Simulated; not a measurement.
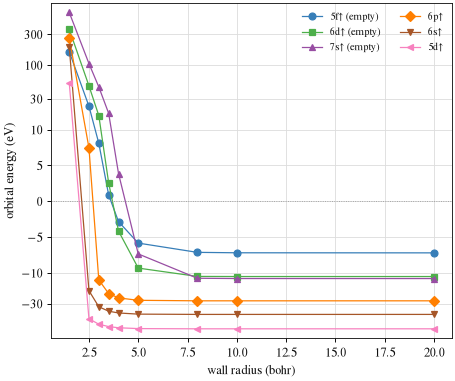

The Fr²⁺ ion; electrons: [Xe] 4f14 5d10 6s2 6p5 (high spin). It is put inside a hard spherical wall of varying radius. Computed with the in-house radial solver: scalar-relativistic Kohn-Sham, PBE, spin-polarised, spherical densities, finite nucleus. The plot shows the outer orbital energies (spin up), on a scale that is linear within ±10 eV and logarithmic beyond.

How do the levels move, and do any cross?

Answer. The levels rise as the wall closes in: 5f↑ goes from −7.21 eV at 20 bohr to 161.5 eV at 1.5 bohr and passes zero between 4 and 3.5 bohr. On compression 5f↑ drops below 6d↑ between 4 and 3.5 bohr, 5f↑ drops below 7s↑ between 5 and 4 bohr, 5f↑ drops below 6p↑ between 2.5 and 1.5 bohr and 5f↑ drops below 6s↑ between 2.5 and 1.5 bohr; in each crossing pair the level of higher l rises less. The fastest to rise is 7s↑ (by 668.1 eV), the slowest 5d↑ (by 127.4 eV): the wall presses hardest on the most extended orbitals.

Timing: 9 timed runs behind this took 0.35 to 0.39 s of wall time each (median 0.38 s), on one thread (processor not recorded).
